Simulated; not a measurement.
## Electronic structure of CH3ClGeSi (SMILES Cl[SiH2][CH]=[Ge]) in real space

The calculation's input:

```
crystal:
  periodic: [false, false, false]
  atoms:
    - {symbol: C, position_ang: [-1.461100, -0.655329, -1.777244]}
    - {symbol: Cl, position_ang: [0.974369, -1.813121, -0.333103]}
    - {symbol: Ge, position_ang: [-1.079201, -2.410031, -2.222161]}
    - {symbol: Si, position_ang: [-0.265870, -0.025342, -0.557239]}
    - {symbol: H, position_ang: [0.688529, 1.056423, -0.970985]}
    - {symbol: H, position_ang: [-0.744819, 0.287763, 0.830151]}
    - {symbol: H, position_ang: [-2.299358, -0.071661, -2.195147]}
basis:
  gaussian: {orbitals: def2-TZVPD}
hamiltonian: {xc: {name: PBE0}}
output: {forces: true, orbitals: {seedname: orbitals}}
```

Launched as:

```sh
dft run input.yaml --threads 2 --pin off --max-ram 4350MiB --events-out events.jsonl --progress --plain --runs-dir runs
```

Geometry: BLYP-D3(BJ)/def2-SVP.

Level of theory: isolated molecule in a Gaussian basis; Kohn-Sham density functional theory, functional PBE0.

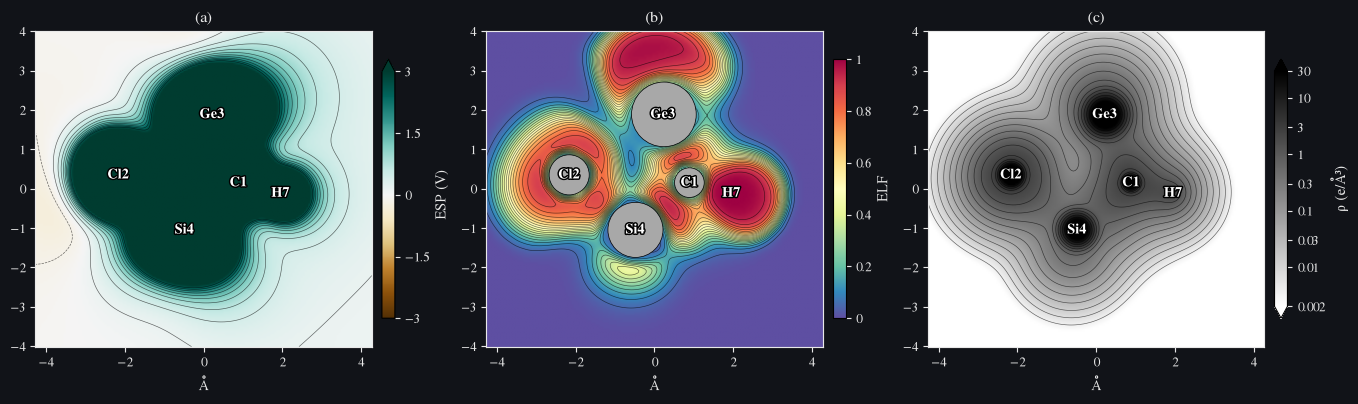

Figure 1. (a) molecular electrostatic potential; (b) ELF; (c) total electron density on the plane of atoms C1, Si4 and Cl2. Grey discs cover the atomic cores in the ELF map.

### What do the fields say about this system?

- The section cuts through C, Cl, Ge, Si and H sites.
- C–Si (1.82 Å): the density is about 1 e/Å³ at the midpoint; the ELF peaks at about 0.95 between the atoms; a covalent bond.
- C–Ge (1.85 Å): ρ is about 0.99 e/Å³ halfway; the ELF peaks at about 0.90 in the valence shell of C, 0.7 Å from its nucleus, and is about 0.55 at the midpoint.
- Si–Cl (2.19 Å): ρ at the midpoint is about 0.71 e/Å³, with its minimum of 0.51 e/Å³ about 0.8 Å from Si; the ELF peaks at about 0.85 between the atoms (a shared but strongly polarised pair).
- C–H (1.10 Å): the density is about 1.9 e/Å³ at the midpoint; the ELF climbs to about 1 towards the hydrogen, as it does in any bond to H: an ordinary covalent bond to hydrogen.
- The ELF also peaks beside Cl2, away from the bonds: lone-pair regions.
- Outside the dense part of the molecule the potential is most negative (−0.3 V) near Cl2.

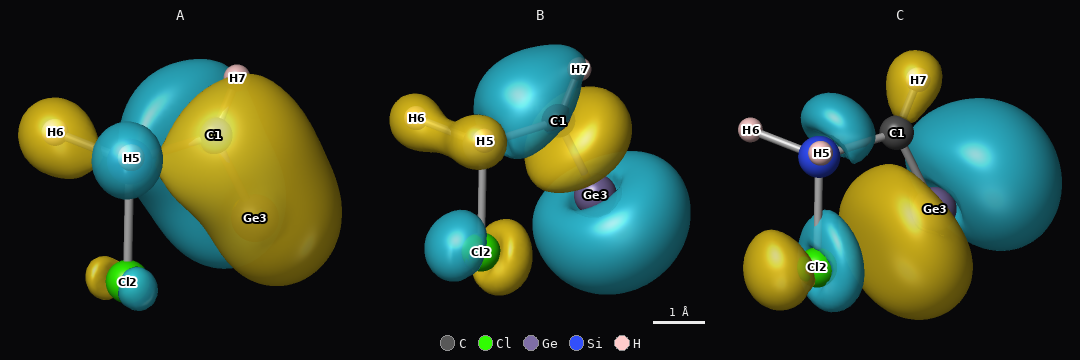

Figure 2. Three frontier orbitals at ±0.08 Å⁻³ᐟ² (yellow and cyan are the two phases), in no order.

### Order the three orbitals by energy and name them.

B is the HOMO−1 (−7.40 eV). By Hirshfeld shares it lies mainly on Ge3 (about 55 %), C1 (about 25 %) and Si4 (about 10 %). A is the HOMO (−6.61 eV). It lies mainly on C1 (about 45 %) and Ge3 (about 35 %); π-bonding across C1–Ge3. C is the LUMO (−2.19 eV). By Hirshfeld shares it lies mainly on Ge3 (about 75 %) and Cl2 (about 10 %).

### What is the HOMO–LUMO gap?

4.42 eV between the orbital energies.

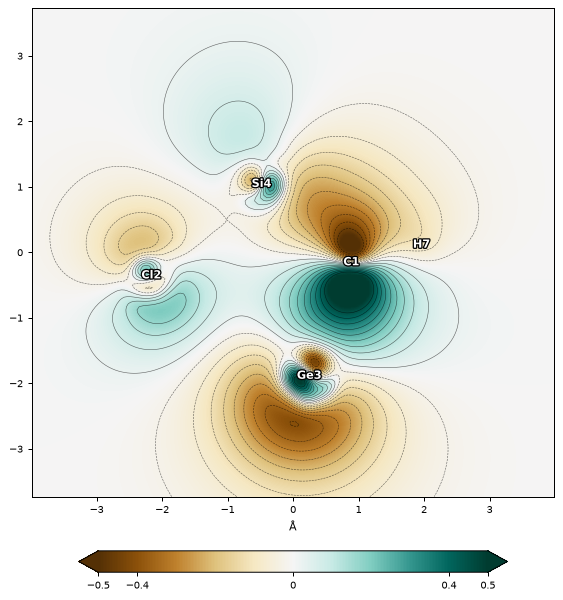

Figure 3. The HOMO−1 on the plane of atoms Ge3, C1 and H7 (values in Å⁻³ᐟ²; the overall sign is arbitrary).

### Where does this orbital lie, and at what energy?

It lies mainly on Ge3 (about 55 %), C1 (about 25 %) and Si4 (about 10 %). Its energy is −7.40 eV.

The run behind this (7 atoms in its input) took 8.7 s of wall time on 2 threads of Arm Neoverse V1. The host was shared, so the time is rough. The program was a development build.
